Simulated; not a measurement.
# Zone-centre vibrations of ZnH₂

ZnH₂, trigonal, space group P3̄m1 (No. 164); a = 2.739 Å and c = 4.262 Å. The modes were computed with PBEsol by linear response. Each line is drawn with a width of 6 cm⁻¹, chosen for the plot; the lines are those of transverse modes, and the longitudinal ones of polar modes lie higher.

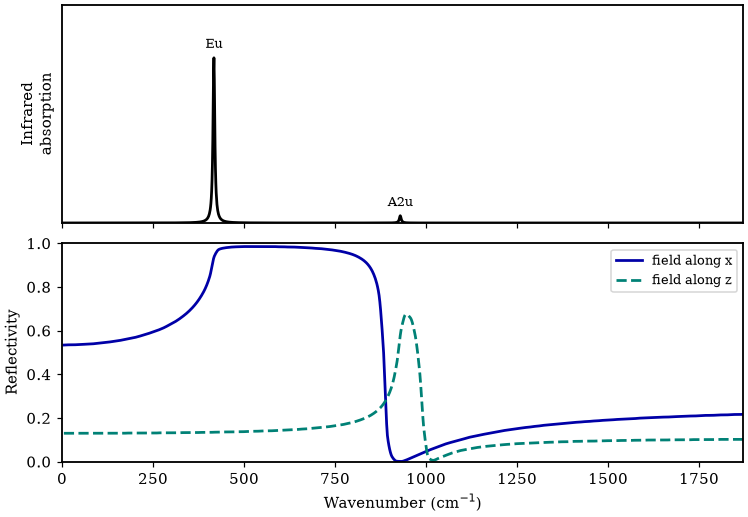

The primitive cell has three atoms, so there are 6 optical modes at the zone centre; they fall on four frequencies. In the infrared spectrum the Eu mode at 417.1 cm⁻¹ stands out. With the field along x more than 80 % of the light is reflected from about 395 to 865 cm⁻¹: the reststrahlen band. The reflectivity treats each mode as an oscillator whose damping is assumed to be 2 % of its frequency.

| frequency (cm⁻¹) | modes | symmetry | infrared (strongest = 100) |
| --- | --- | --- | --- |
| 417.1 | 2 | Eu | 100 |
| 929.1 | 1 | A2u | 4.4 |
| 989.2 | 2 | Eg | 0 |
| 1138.6 | 1 | A1g | 0 |

The structure was drawn up for calculations; no measured crystal of this kind stands behind it.

Measured cost: 26 s on 4 threads of Arm Neoverse V1, shared host (DFPT phonons, PBEsol, ZnH2, 3 atoms, k-mesh 12×12×6, cutoff 420 eV).
